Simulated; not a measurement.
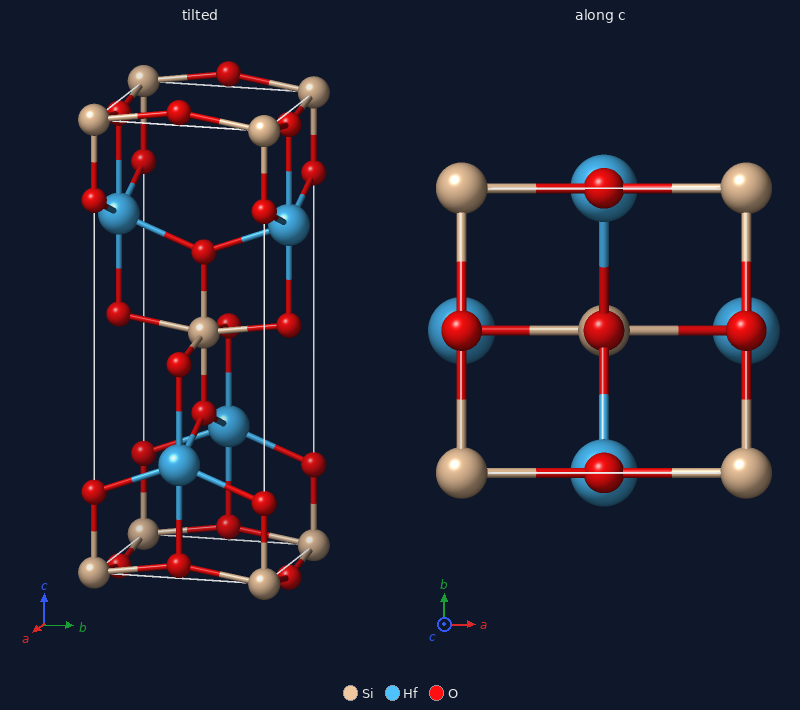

The crystal in a ball-and-stick representation, seen slightly off an axis and along the c axis. Lines trace the edges of the conventional unit cell.

HfSiO4, space group I-4m2 (No. 119), a = 3.72 Å, b = 3.72 Å, c = 9.76 Å, α = 90.00°, β = 90.00°, γ = 90.00°.

Calculation details: difference of finished runs, DFT, HSE06, plane waves, PAW; E_cut = 420 eV.

> What is the band gap, if any?

An insulator at this level, with a gap of 5.56 eV.

The structure comes from a structure type filled with these elements by a generator (whether the compound takes this form wasn't checked). Earlier steps of the study may have refined or changed the cell and positions. The program was used for an electronic-structure calculation on it.
